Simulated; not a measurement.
**SnS$_{2}$: Wannier-function calculation**

- system: SnS$_{2}$ (slab, 3 atoms in the cell)
- method: DFT, PBE, plane waves, PAW, no spin polarisation

Some settings of this run were made unusual or wrong on purpose. The geometry comes from this level: r2SCAN.

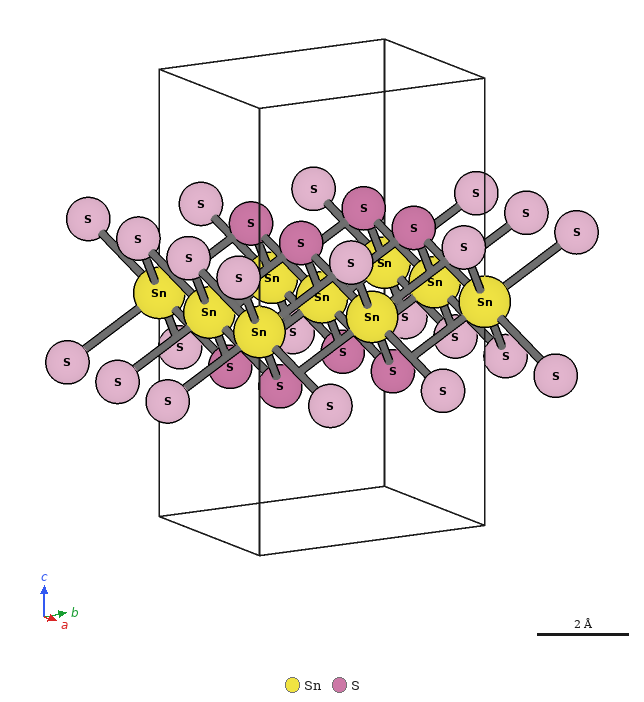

Figure 1. The structure (ball-and-stick view of the 2 × 2 repeat of the cell, with the vacuum cut short, seen slightly off an axis; neighbours outside the cell are drawn fainter).

## Input file
```yaml
crystal:
  lattice:
    - [3.6705802759, 0.0, 0.0]
    - [-1.8352901379, 3.1788157656, 0.0]
    - [0.0, 0.0, 29.6879249488]
  atoms:
    - { symbol: Sn, position: [0.0, 0.0, 0.3031535554] }
    - { symbol: S, position: [0.3333333333, 0.6666666667, 0.3523903117] }
    - { symbol: S, position: [0.6666666667, 0.3333333333, 0.253916799] }
  periodic: [true, true, false]
kpoints:
  mp_grid: { grid: [6, 6, 1] }
  band_path:
    path:
      - [0, 0, 0]
      - [0.5, 0, 0]
      - [0.3333333333333, 0.3333333333333, 0]
      - [0, 0, 0]
    npoints: 10
hamiltonian:
  xc: pbe
scf:
  occupations: { method: fixed }
  n_extra_bands: 6
output:
  forces: false
  stress: false
  eigenvalues: true
  wannier:
    kmesh: [1, 1, 1]
    projections: [{ species: S, l: p, shell: 3 }]
    minimise: true
    write_hr: true
    conv_tol: 1.0e-08
    max_iter: 1000
  write_density: true
  write_potential: true
  elf: true
  volumetric_format: npy
```

## File wannier.win
```
! dft wannier90 interface
! projections by site (counted from 0) and shell: 1 3P, 2 3P
! states of the run's bands (counted from 1): combinations of 6-13
! their least projectability: 0.6621
num_bands = 6
num_wann  = 6
num_iter  = 2000
conv_tol = 1e-8
conv_window = 5
guiding_centres = true
write_hr = true

begin unit_cell_cart
Ang
        3.670580275923386  -2.8867471613667587e-11                      0.0
       -1.835290137936693       3.1788157655941807                      0.0
                      0.0                      0.0            29.6879249488
end unit_cell_cart

begin atoms_frac
Sn                       0.0                      0.0      0.30315355536666666
S         0.3333333333333333       0.6666666666666666       0.3523903117166667
S         0.6666666666666666       0.3333333333333333       0.2539167990166667
end atoms_frac

mp_grid = 1 1 1
```

Hardware: 4 threads of Arm Neoverse V1, 24 GiB of memory available, shared host.

Run as:
```bash
dft run input.yaml --threads 4 --pin off --max-ram 5529MiB --backend cpu --events-out ev --progress --plain --runs-dir out
```

## Log
```
scf.n_extra_bands = 6 over 13 filled bands (N_el = 26.0): the run solves 19 bands
Engine: dft, aarch64-unknown-linux-gnu
Pseudopotentials: kind: paw
Pseudopotential: Sn, paw, valence charge 14, recommended cutoff 420 eV (normal), Sn.paw
Pseudopotential: S, paw, valence charge 6, recommended cutoff 420 eV (normal), S.paw
Functional definition: PBE
  parameter kappa = 0.804
  parameter beta = 0.06672455060314922
  exchange = pbe_x(kappa = kappa, mu = beta*pi^2/3)
  correlation = pbe_c(beta = beta)
Crystal: 3 atoms, lattice volume = 346.402 Å³
Basis set: ecut = 420 eV, 6759 PW (Γ)
Bands: 19, of which v1, the nominal top of the filled ones, is band 13 counted from 1 (12 counted from 0)
Symmetry: 12 space group operations
Space group: P-3m1 (ITA 164), of the structure as read, at distance tolerance 7.0e-5 Å
k-points: 7 of 36
Non-local potential: Sn, projectors of the file, l = 0: 2, l = 1: 2, l = 2: 2, l = 3: 2
Non-local potential: S, projectors of the file, l = 0: 2, l = 1: 2, l = 2: 2
PAW form: soft (Blöchl's): semilocal exchange-correlation on the pseudo side does not see the compensation charge
PAW one-centre angular grid: Sn, 590 points (default); XC on 64 Gauss nodes
PAW one-centre angular grid: S, 110 points (default); XC on 64 Gauss nodes
Initial density: superposition of atomic densities (neutral atoms: chi_scale 0, normalization atom), corrected by the library's trained network
Initial wavefunctions: pseudopotential atomic-orbital guess
Functional: x = pbe(κ = 0.804, μ = 0.2195149727645171), c = pbe(β = 0.06672455060314922)
SCF iter   1: F=—  HF=-7829.459727 eV  |F-HF|=—  |Δ(HF+E_count)|=         —  Δρ=7.61e-4  dr2=4.08e-3  ethr=1.77e-3  ⟨swp⟩=8.1  Hψ=788  notcnv=0  defer=27
preconditioner: auto → none  [insulator: Δε(μ)=1.630 eV  Ē_g=17.027 eV  n_scr=16 (ndim 8)  ℏωp=10.2 eV  f_vac=0.772  ε∞_Penn≈1.4]
SCF iter   2: F=—  HF=-7829.459043 eV  |F-HF|=—  |Δ(HF+E_count)|=   6.84e-4  Δρ=3.86e-4  dr2=1.08e-3  ethr=1.57e-5  ⟨swp⟩=5.3  Hψ=412  notcnv=0  defer=27
SCF iter   3: F=—  HF=-7829.459315 eV  |F-HF|=—  |Δ(HF+E_count)|=   2.73e-4  Δρ=1.84e-4  dr2=2.30e-4  ethr=4.15e-6  ⟨swp⟩=3.3  Hψ=205  notcnv=0  defer=27
SCF iter   4: F=—  HF=-7829.459637 eV  |F-HF|=—  |Δ(HF+E_count)|=   3.22e-4  Δρ=1.05e-4  dr2=4.06e-5  ethr=8.84e-7  ⟨swp⟩=2.7  Hψ=250  notcnv=0  defer=27
SCF iter   5: F=—  HF=-7829.459819 eV  |F-HF|=—  |Δ(HF+E_count)|=   1.82e-4  Δρ=4.00e-5  dr2=5.40e-6  ethr=1.56e-7  ⟨swp⟩=3.6  Hψ=242  notcnv=0  defer=27
SCF iter   6: F=—  HF=-7829.459864 eV  |F-HF|=—  |Δ(HF+E_count)|=   4.52e-5  Δρ=8.65e-6  dr2=2.34e-7  ethr=2.08e-8  ⟨swp⟩=2.7  Hψ=237  notcnv=0  defer=28
SCF iter   7: F=-7829.459864 eV  HF=-7829.459864 eV  |F-HF|=4.51e-8  |Δ(HF+E_count)|=   1.69e-7  Δρ=3.79e-6  dr2=4.34e-8  ethr=3.85e-10  ⟨swp⟩=20.0  Hψ=1203  notcnv=0
SCF 1 converged in 7 iterations: F = -7829.459864 eV  dr2 = 4.34e-8
  greatest PAW one-centre occupation: 0.993 electrons in one spin orbital (limit 2), on the Sn atom at site 0 (counted from 0), in its partial waves of l = 2
NSCF: frozen V_eff on 31 k-points
NSCF: frozen V_eff on 1 k-points
WARN: The output density's exchange-correlation potential varies sharply where the density is thin. Do not read a vacuum level from v_tot or v_xc, or from such a field of the output density. On a cell that repeats whose density bears no net charge and no dipole along the vacuum's axis use v_es (v_loc + v_h of the components); under efield.dipole_correction with no amplitude use v_es + v_field, which holds any external_charges[].barrier, or the levels of the report's work_function block, which leave it out; under a non-zero efield.amplitude the vacuum is tilted and has no level; on a cell that repeats and bears such a dipole with no correction it is tilted too, and efield.dipole_correction with no amplitude gives each side of its ramp a level where efield: is served; in a cell that repeats whose density bears a net charge (total_charge, or a fill off its count) it is curved and has none; of a slab under crystal.periodic whose density bears no net charge use v_es, which has a level on each side, short of where the two are joined; of another it falls or rises all the way out and has none; of a slab beside external_charges read slab_vacuum_level instead, which it has where they leave it neutral. The grid or the basis barely resolves most such structure, and the values can differ between equally converged runs; as a rule a tighter scf.convergence.dr2_threshold does not remove it. Where the density itself ripples (under the LDA too) a higher basis.ecutwfc lessens it. The files hold the spikes' plane waves up to the density's cutoff. Files: v_tot_of_output_density and the like, and their columns of v_z.tsv (output.write_potential); v_xc_of_output_density and the like, and their columns of v_comp_z.tsv (output.write_potential_components). Measured: with its Gaussian average of σ = 0.25 Å subtracted twice, the exchange-correlation potential is over 0.1 eV at 2209 of the grid points where the equally averaged density (valence and model cores) is under 1e-3 e/Å³, and 0.994 eV at the most among them, at an averaged density of 1.2e-4 e/Å³. The input density's (outcome.potential() and, of a run that writes arrays, v_tot and v_xc) is over 0.1 eV, so measured, at 2212 points of its own thin density, 0.991 eV at the most. See output.write_potential in the manual, Limitations
SCF converged after 7 iterations
Free energy (F): -7829.459864 eV
Harris-Foulkes:  -7829.459864 eV  (|F-HF|=4.51e-8)
Internal energy: -7829.459864 eV  (E = F + TS)
E sigma→0 (E₀):  -7829.459864 eV
Fermi energy:    -6.812512 eV
--- Per-component energies (eV) ---
  E_band       = -459.474753
  E_kinetic    = 400.545305
  E_local      = -33269.789046  (includes V_loc(G=0)·N_el)
  E_nonlocal   = 26.984532
  E_hartree    = 16513.253081
  E_xc         = -574.557401
  E_vxc        = -268.531478  (∫ρ·V_xc dr)
  E_paw        = -5343.410127  (= ΣΔE_a)
  E_vpaw       = -375.193519  (= ΣTr[D̂ρ^β])
  E_aug_tail   = 0.000003  (compensation charges beyond the density's cutoff)
  E_ewald      = 14417.513790
  E_smearing   = -0.000000  (= −TS)
  E_closure    = -0.000000  (closes the sum)
  Σ components = -7829.459864   (vs F -7829.459864, Δ=0.00e0)
--- Band table (eV; the first three rows and the last of 7) ---
  k-point 0: bands = ["-27.5574", "-27.5574", "-27.5167", "-27.4909", "-27.4909", "-20.2492", "-18.4513", "-11.6072", "-7.5789", "-7.3063", "-7.3063", "-6.9189", "-6.9189", "-4.3442", "-2.9743", "-1.3539 (-1.3538°)", "-1.3539 (-1.3538°)", "-0.3860", "-0.3836"]
  k-point 1: bands = ["-27.5742", "-27.5434", "-27.5069", "-27.4983", "-27.4890", "-19.9480", "-18.2417", "-11.7475", "-8.9220", "-7.9680", "-7.8684", "-7.4548", "-6.8125", "-3.8129", "-2.1088", "-1.1170 (-1.1169°)", "-0.7522 (-0.7522°)", "-0.1288", "0.2219"]
  k-point 2: bands = ["-27.6132", "-27.5278", "-27.5197", "-27.4751", "-27.4723", "-19.1317", "-17.8448", "-12.7192", "-10.4836", "-8.7774", "-8.7610", "-7.2673", "-6.9549", "-4.6665", "-1.8153", "-0.5233", "-0.1153 (-0.1153°)", "0.4005", "1.0187"]
  k-point 6: bands = ["-27.5797", "-27.5797", "-27.4901", "-27.4901", "-27.4675", "-17.8888", "-17.8888", "-13.7221", "-10.3444", "-10.3444", "-9.9204", "-7.3945", "-7.3945", "-4.0217", "-0.5183", "-0.5183", "0.8183", "1.7186", "2.3791"]
  ° read free of the cell's end (the report's vacuum.weakly_bound_levels)
Wannier search: line search 1 of at most 1000: gauge-dependent spread (as the search counts it) 0.1212731 Å², largest recent change 1.0e-3 Å² and fall left 1.1e-7 Å² against conv_tol 1.0e-8 Å², 0 stops escaped
```

## File wannier.spreads.toml
```
omega_i_ang2 = 6.586504203007806
omega_d_ang2 = 0.0064661166071633535
omega_od_ang2 = 0.11379795416845818
omega_total_ang2 = 6.706768273783427
least_projectability = 0.6620949258277617
b_vectors_match_mmn = true
n_iter = 19
converged = true
rejected_fitted_steps = 0

[[wannier]]
r = [1.7697280422553787, 0.9994591844951628, 7.738747780845855]
spread = 0.8003366062167174

[[wannier]]
r = [-0.06556212733618574, 2.179356589270882, 10.261252217238487]
spread = 0.8003366102032601

[[wannier]]
r = [0.019300188324968295, 2.0323897527276107, 10.261252682522487]
spread = 0.8003528855701489

[[wannier]]
r = [1.8545903128619918, 1.146426045135614, 7.738747315958479]
spread = 0.8003528887610258

[[wannier]]
r = [-0.005821395315928974, 2.115806092093822, 10.276253436881676]
spread = 1.7526946410065847

[[wannier]]
r = [1.8294687436947976, 1.0630096797113555, 7.723746568348995]
spread = 1.752694642025645

[[curvature_check]]
after_line_search = 7
omega_tilde_before_ang2 = 0.12127165790858775
krylov_steps = 16
lowest_ritz_value_ang2 = -0.017608677775320485
residual_ang2 = 2.510194325589465e-13
settled = true
first_negative_step = 3
curvature_along_ang2 = -0.01760382947411559
angle_rad = 0.27634196833237235
omega_tilde_after_ang2 = 0.12064008733456294
outcome = "escaped"

[[curvature_check]]
after_line_search = 19
omega_tilde_before_ang2 = 0.12026407077562154
krylov_steps = 15
lowest_ritz_value_ang2 = 0.01577469985812696
residual_ang2 = 1.545104973631703e-10
settled = true
outcome = "no-negative-curvature"
```

## What the run reported

| quantity | value |
| --- | --- |
| outcome | converged |
| electrons treated | 26 |
| free energy | −7829.4599 eV |
| total spread of the Wannier functions | 6.707 Å² |
| Fermi energy | −6.813 eV |
| gap on the k-point mesh | 1.64 eV |
| wall time | 2.7 s (CPU time 9.8 s) |
| peak memory | 0.56 GiB |

Some settings of this run were drawn to be unusual or wrong. It converged; results that depend on the unusual settings are not reference values. The program warns: the exchange-correlation potential is rough where the density is thin.
